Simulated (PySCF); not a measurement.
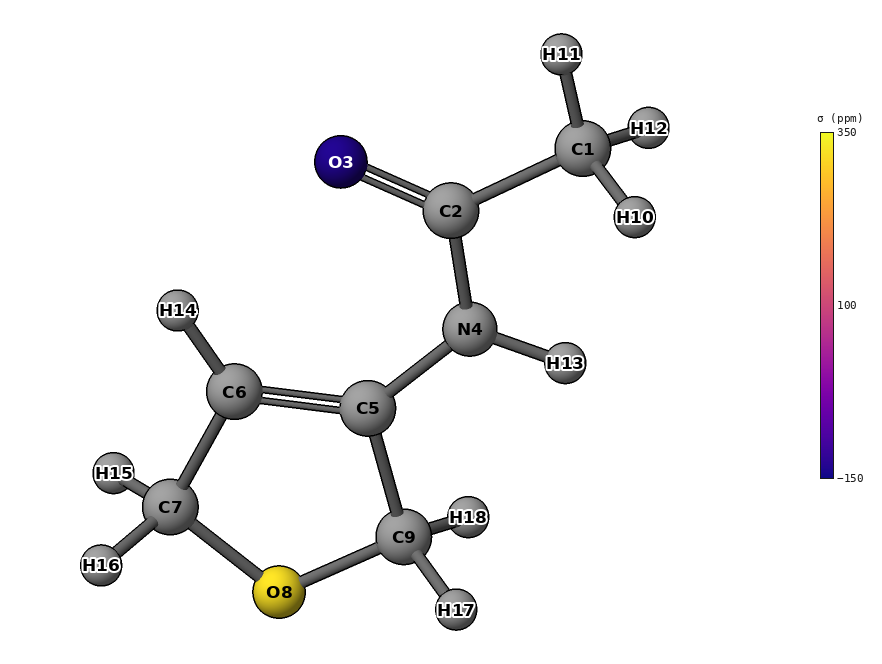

Atoms are coloured by their isotropic NMR shieldings (O only, the others grey). Geometry: an end point of a reaction path computed with GFN2-xTB. Method: GIAO PBE0/pcSseg-1 NMR shielding, non-relativistic, gas phase (PySCF 2.14.0).

List the isotropic NMR shieldings of the O atoms.

```json
{"atom": "O3", "σ (ppm)": "−132.4"}
{"atom": "O8", "σ (ppm)": "319.7"}
```

The PBE0/pcSseg-1 NMR shielding run behind this (18 atoms in its input) took 49 s on one thread of Arm Neoverse N1, with a peak memory of 0.9 GiB. The host was shared, so the time is rough.
